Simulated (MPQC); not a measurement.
# C2H2S (ethynethiol): levels of theory compared

Aim: a comparison of 5 runs (HF/STO-3G, HF/def2-SVP, HF/def2-TZVP, PBE0/def2-SVP, MP2/STO-3G) of C2H2S (ethynethiol). 

The calculation is run with MPQC 2.3.1.

## (1) Starting point

C2H2S: 5 atoms, total charge 0, spin state singlet. As SMILES, `C#CS`. The coordinates come from a PBE0-D4/def2-TZVP relaxation.

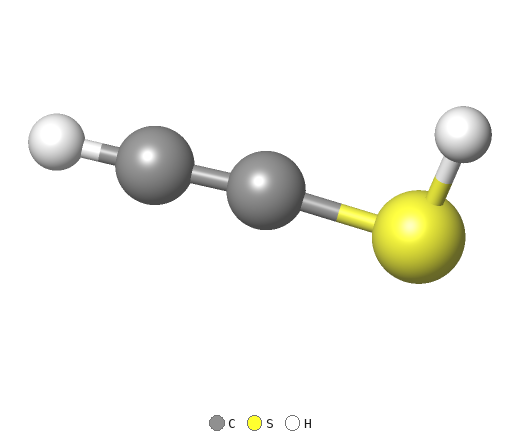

Viewed from a chosen angle; carbon grey, sulfur yellow, hydrogen white.

## (2) Energy and forces at HF/STO-3G (run 1)

The input, input.in:

```
% C2H2S
molecule<Molecule>: (
    symmetry = c1
    unit = angstrom
    { atoms geometry } = {
        C  [ -1.196800 -0.342000 0.001900 ]
        C  [ 0.000700 -0.223700 0.026100 ]
        S  [ 1.678900 -0.197600 0.083400 ]
        H  [ -2.256800 -0.433400 -0.021800 ]
        H  [ 1.823900 1.123100 -0.131000 ]
    }
)
basis<GaussianBasisSet>: (
    name = "STO-3G"
    molecule = $:molecule
    basisdir = "."
    puream = yes
)
mpqc: (
    checkpoint = no
    savestate = no
    restart = no
    do_energy = yes
    do_gradient = yes
    optimize = no
    mole<CLHF>: (
        molecule = $:molecule
        basis = $:basis
        total_charge = 0
        memory = 1000000000
        print_evals = yes
        print_npa = yes
        maxiter = 120
        value_accuracy = 1e-08
        guess_wavefunction<CLHF>: (
            molecule = $:molecule
            total_charge = 0
            memory = 1000000000
            value_accuracy = 1e-3
            basis<GaussianBasisSet>: (
                name = "STO-3G"
                molecule = $:molecule
            )
        )
    )
)
```

The basis set STO-3G is read from a file made from the Basis Set Exchange's data (not shown).

On the command line:

```
$ mpqc input.in > input.out
```

The log of the run:

```text
MPQC: Massively Parallel Quantum Chemistry
[...]
      CLSCF::init: total charge = 0
[...]
      nbasis = 21
[...]
      iter     1 energy = -468.7369631903 delta = 4.68923e-01
[...]
  LUMO is    16   A =   0.363645
  total scf energy = -469.0410061933
[...]
Value of the MolecularEnergy: -469.0410061933
  Gradient of the MolecularEnergy:
      1   -0.0883492067
      2   -0.0102198753
      3   -0.0015315632
      4    0.1159845007
      5    0.0107599707
      6    0.0024550635
      7   -0.0305333598
      8   -0.0076939223
      9    0.0001610685
     10    0.0006774850
     11   -0.0000328816
     12    0.0000293531
[...]
      symmetry = c1
[...]
```

It took 0.2 s on 1 thread of Arm Neoverse V2, shared host.

## (3) Energy and gradient at HF/def2-SVP (run 2)

The input, mol.in:

```
molecule<Molecule>: (
  symmetry = c1
  unit = angstrom
  { atoms geometry } = {
    C  [ -1.196800 -0.342000 0.001900 ]
    C  [ 0.000700 -0.223700 0.026100 ]
    S  [ 1.678900 -0.197600 0.083400 ]
    H  [ -2.256800 -0.433400 -0.021800 ]
    H  [ 1.823900 1.123100 -0.131000 ]
  }
)
basis<GaussianBasisSet>: (
  name = "def2-SVP"
  molecule = $:molecule
  basisdir = "."
  puream = yes
)
mpqc: (
  checkpoint = no
  savestate = no
  restart = no
  do_energy = yes
  do_gradient = yes
  optimize = no
  mole<CLHF>: (
    molecule = $:molecule
    basis = $:basis
    total_charge = 0
    memory = 1000000000
    print_evals = yes
    print_npa = yes
    maxiter = 120
    value_accuracy = 1e-08
    guess_wavefunction<CLHF>: (
      molecule = $:molecule
      total_charge = 0
      memory = 1000000000
      value_accuracy = 1e-3
      basis<GaussianBasisSet>: (
        name = "STO-2G"
        molecule = $:molecule
      )
    )
  )
)
```

The basis set def2-SVP is read from a file made from the Basis Set Exchange's data (not shown).

On the command line:

```
$ mpqc mol.in > mol.out
```

The log of the run:

```text
MPQC: Massively Parallel Quantum Chemistry
[...]
      CLSCF::init: total charge = 0
[...]
      nbasis = 21
[...]
      iter     1 energy = -455.7862185783 delta = 4.66119e-01
[...]
  LUMO is    16   A =   0.140072
  total scf energy = -474.1661262327
[...]
Value of the MolecularEnergy: -474.1661262327
  Gradient of the MolecularEnergy:
      1   -0.0243169516
      2   -0.0035735311
      3   -0.0002908156
      4    0.0403402972
      5    0.0056175231
      6    0.0005374535
      7   -0.0159851248
      8   -0.0077497877
      9    0.0007047912
     10    0.0009197538
     11    0.0001715414
     12    0.0000042694
[...]
      symmetry = c1
[...]
```

Wall time 3 s (1 thread of Arm Neoverse V2, shared host).

Runs 3 to 4 aren't shown in full; the table further down has their settings and results.

## (4) Energy and forces at MP2/STO-3G (run 5)

The input, job.in:

```
% emacs should use -*- KeyVal -*- mode
molecule<Molecule>: (
   symmetry = c1
   unit = angstrom
   { atoms geometry } = {
      C  [ -1.196800    -0.342000     0.001900 ]
      C  [ 0.000700    -0.223700     0.026100 ]
      S  [ 1.678900    -0.197600     0.083400 ]
      H  [ -2.256800    -0.433400    -0.021800 ]
      H  [ 1.823900     1.123100    -0.131000 ]
   }
)
basis<GaussianBasisSet>: (
   name = "STO-3G"
   molecule = $:molecule
   basisdir = "."
   puream = yes
)
mpqc: (
   checkpoint = no
   savestate = no
   restart = no
   do_energy = yes
   do_gradient = yes
   optimize = no
   mole<MBPT2>: (
      molecule = $:molecule
      basis = $:basis
      memory = 1000000000
      method = mp
      nfzc = 7
      reference<CLHF>: (
         molecule = $:molecule
         basis = $:basis
         total_charge = 0
         memory = 1000000000
         print_evals = yes
         maxiter = 120
         value_accuracy = 1e-08
         guess_wavefunction<ExtendedHuckelWfn>: (
            molecule = $:molecule
            total_charge = 0
            multiplicity = 1
            basis<GaussianBasisSet>: (
               name = "STO-3G"
               molecule = $:molecule
            )
         )
      )
   )
)
```

The basis set STO-3G is read from a file made from the Basis Set Exchange's data (not shown).

On the command line:

```
$ mpqc job.in > job.out
```

The log of the run:

```text
MPQC: Massively Parallel Quantum Chemistry
[...]
  CLSCF::init: total charge = 0
[...]
  nbasis = 21
[...]
  iter     1 energy = -418.3543661336 delta = 4.48419e-01
[...]
  LUMO is    16   A =   0.363645
  total scf energy = -469.0410061934
[...]
  MP2 correlation energy [au]:         -0.171530971229
  MP2 energy [au]:                   -469.212537164581
[...]
Value of the MolecularEnergy: -469.2125371646
  Gradient of the MolecularEnergy:
      1    0.0248874615
      2    0.0012850615
      3    0.0007018996
      4    0.0044192591
      5   -0.0035141757
      6    0.0007443942
      7   -0.0460218856
      8    0.0066075445
      9   -0.0027876875
     10    0.0141287323
     11    0.0012723165
     12    0.0003061307
[...]
        symmetry = c1
[...]
```

It took 0.44 s on 1 thread of Arm Neoverse V2, shared host.

## (5) All runs side by side

```csv
run,level,starting guess,integration grid,energy (Eh),HOMO energy (eV),LUMO energy (eV),HOMO–LUMO gap (eV),wall time
1,HF/STO-3G,STO-3G,–,-469.041006,-7.05,9.90,16.95,0.2 s
2,HF/def2-SVP,STO-2G,–,-474.166126,-9.49,3.81,13.30,3 s
3,HF/def2-TZVP,STO-3G,–,-474.393976,-9.52,3.23,12.75,32 s
4,PBE0/def2-SVP,STO-3G,xfine,-475.101972,-6.86,0.03,6.89,21 s
5,MP2/STO-3G,huckel STO-3G,–,-469.212537,-7.05,9.90,16.95,0.44 s
```

## (6) Outcome

```
                                          quantity          value
                               run 5: total energy  -469.21254 Eh
        run 5: HOMO energy (Hartree–Fock orbitals)       -7.05 eV
        run 5: LUMO energy (Hartree–Fock orbitals)        9.90 eV
      run 5: HOMO–LUMO gap (Hartree–Fock orbitals)       16.95 eV
run 5: correlation energy (7 core orbitals frozen)     -171.5 mEh
                   run 5: largest force on an atom     2.395 eV/Å
```

**Reading.** Over runs 1, 2, 3, 4 the HOMO–LUMO gap runs from 6.89 eV (PBE0/def2-SVP) to 16.95 eV (HF/STO-3G). The two ends differ in method and basis. In runs 1, 5 the basis is minimal, so the values are rough. All runs together took 57 s, the longest 32 s.
